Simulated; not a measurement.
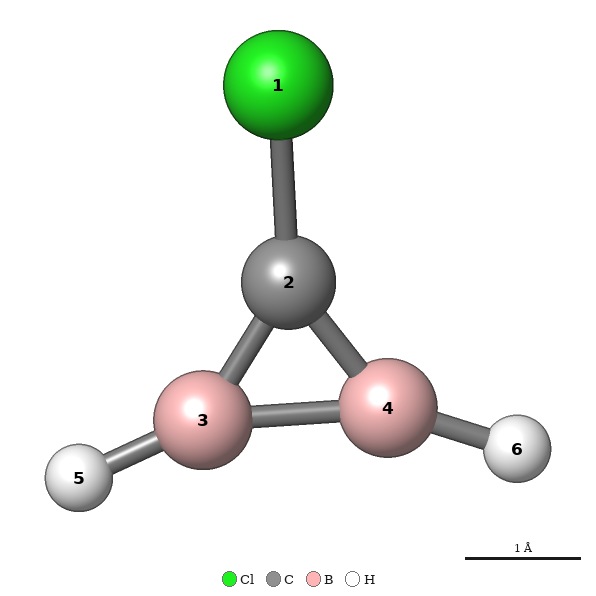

State: charge −1, singlet. The geometry was computed by an optimisation with PBE0-D4/def2-TZVPD. No frequency run is at hand to confirm it as a minimum.

**Which bond is the longest?**

Cl1–C2, 1.786 Å.

**What is the dihedral angle Cl1–C2–B3–B4?**

180° in size, that is anti.

Run time: the PBE0-D4/def2-TZVPD relaxation behind this (6 atoms in its input) took 24 s of wall time on 2 threads of Arm Neoverse V1. The host was shared, so the time is rough. The program was a development build.
